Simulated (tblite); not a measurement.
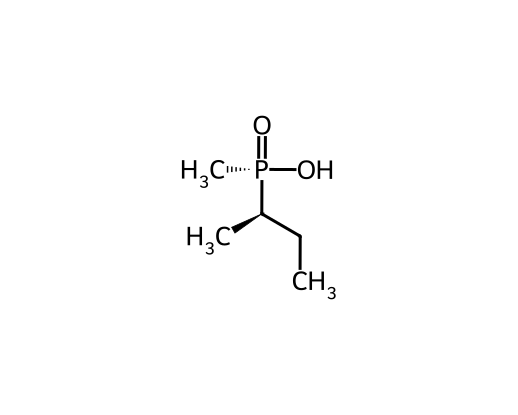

Source: calculation with tblite.

Q: Write the SMILES.

A: CC[C@@H](C)[P@@](C)(=O)O

Q: What is the molecular formula?

A: C5H13O2P.

Q: An optimisation with GFN2-xTB gave a structure of which point group?

A: C1.

The GFN2-xTB harmonic vibrations run behind this (21 atoms in its input) took 0.64 s on one thread of Arm Neoverse V2, with a peak memory of 0.18 GiB. The host was shared with other jobs, which can slow a run.
